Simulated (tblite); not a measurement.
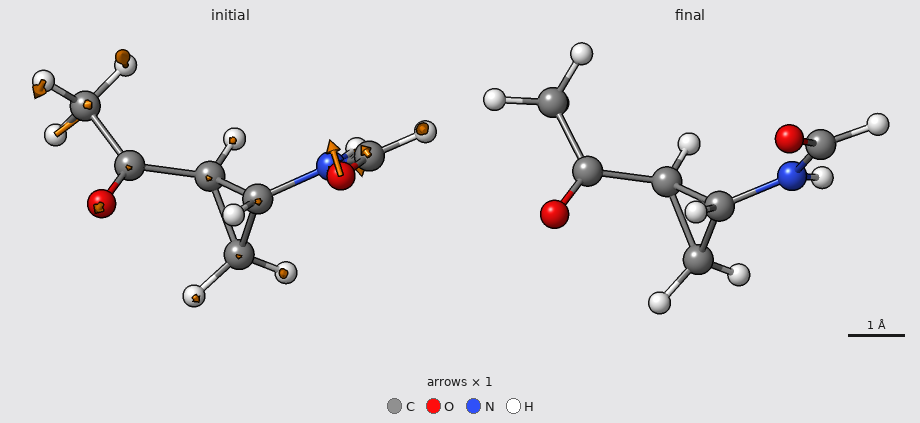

The structure of C$_{6}$H$_{9}$NO$_{2}$ before (left) and after (right) a relaxation, at one scale. The orange arrows give the displacements, at their true length.

Style: ball-and-stick. Shown at a tilt.

Method: tblite 0.8.0, GFN2-xTB geometry optimisation, gas phase. 

**Summarise the run.**

After 110 geometry steps the energy has fallen by 77.4 kJ/mol. The atom that moves furthest after the best rigid fit is an H atom (0.96 Å). By element the largest moves are H 0.96 Å, O 0.72 Å, C 0.29 Å, N 0.18 Å. Near-neighbour distances that change, for instance: C–N 1.439 → 1.351 Å, H–N 1.064 → 1.008 Å, C–O 1.258 → 1.202 Å, C–H 1.133 → 1.082 Å. Among the angles between lasting bonds that change: C–C–H 111.8° → 119.5°, N–C–H 119.0° → 111.5°, N–C–H 118.2° → 111.7°. Groups turn about C–C by about 40°.

Run time: the GFN2-xTB geometry optimisation behind this (18 atoms in its input) took 0.58 s on one thread of Intel Xeon Platinum 8488C, with a peak memory of 0.18 GiB. The host was shared with other jobs.
